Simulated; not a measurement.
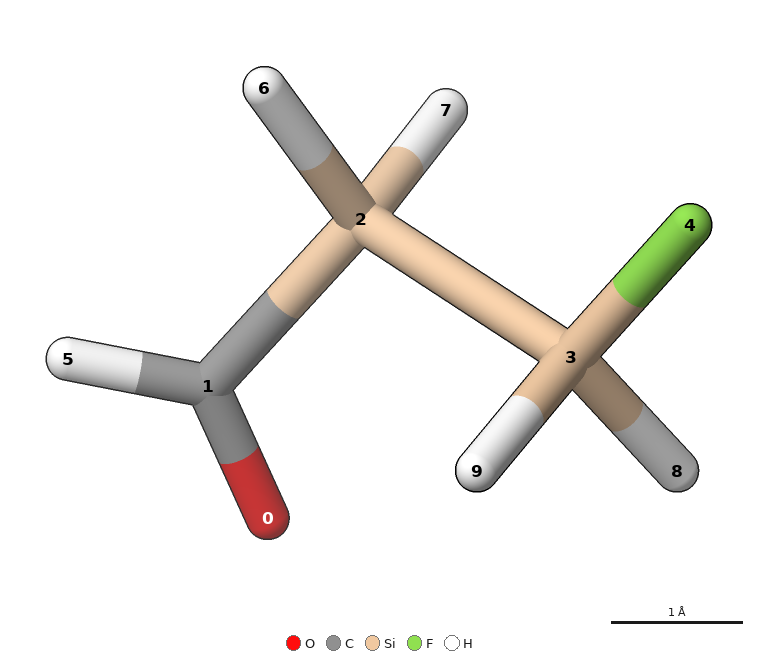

The picture shows the input geometry. Atoms are numbered from 0, in the order of the input.

Input:

```yaml
crystal:
  periodic: [false, false, false]
  atoms:
    - {symbol: O, position_ang: [-2.242000, -0.713500, -0.062900]}
    - {symbol: C, position_ang: [-1.678800, -0.093100, 0.808500]}
    - {symbol: Si, position_ang: [-0.144200, 0.826800, 0.365700]}
    - {symbol: Si, position_ang: [1.258600, -0.597600, -0.866300]}
    - {symbol: F, position_ang: [2.642800, 0.021400, -1.118600]}
    - {symbol: H, position_ang: [-1.993100, -0.059200, 1.861700]}
    - {symbol: H, position_ang: [0.625700, 1.218900, 1.638500]}
    - {symbol: H, position_ang: [-0.355600, 2.113900, -0.358900]}
    - {symbol: H, position_ang: [0.594200, -0.877100, -2.153800]}
    - {symbol: H, position_ang: [1.375500, -1.891800, -0.110900]}
basis:
  gaussian: {orbitals: def2-SVP}
hamiltonian: {xc: pbe, dispersion: d4}
relax: {f_tol: 0.03, max_steps: 200}
```

It was started with:

```sh
dft run in.yaml --threads 4 --pin off --events-out ev --progress --plain --max-ram 10444MiB
```

Output (its end):

```
1131 factors; their error is unknown
mean field -21614.15100260 eV, -794.3053987480 hartree, gradient 2.6e-5 eV, S^2 0.000000; 1 other end points of the search recorded, 0 dependent functions left out
the calculation of the forces begins
reference -21614.15103690 eV, -794.3054000085 hartree; 28, 28 occupied and 75, 75 virtual orbitals, 1131 factors
Total energy: -21614.37022953 eV, -794.3134551889 hartree
Atom 0 at    -1.760713    -1.195541     0.247172 Å, force    -0.000783     0.000536    -0.000621 eV/Å
Atom 1 at    -1.640493    -0.099227     0.772942 Å, force    -0.003574    -0.006042    -0.001751 eV/Å
Atom 2 at     0.007336     0.901221     0.481658 Å, force    -0.002999     0.002338    -0.000337 eV/Å
Atom 3 at     1.162073    -0.619235    -0.901420 Å, force     0.002931    -0.000695     0.003524 eV/Å
Atom 4 at     2.635710     0.006211    -1.293183 Å, force    -0.002956     0.000391     0.001188 eV/Å
Atom 5 at    -2.479571     0.317063     1.416227 Å, force     0.005509     0.001787    -0.001861 eV/Å
Atom 6 at     0.676573     1.179671     1.803619 Å, force     0.001773     0.001762    -0.001864 eV/Å
Atom 7 at    -0.307158     2.224778    -0.168475 Å, force     0.002349    -0.000913     0.002466 eV/Å
Atom 8 at     0.403028    -0.849629    -2.176375 Å, force    -0.002943     0.000426    -0.000928 eV/Å
Atom 9 at     1.386314    -1.916613    -0.179165 Å, force     0.000693     0.000410     0.000183 eV/Å
Dipole moment:    -0.199109     0.252052     0.232379 e Å
```

Timing: the run behind this (10 atoms in its input) took 24 s of wall time on 4 threads of Arm Neoverse V1. The host was shared, and the program was a development build.
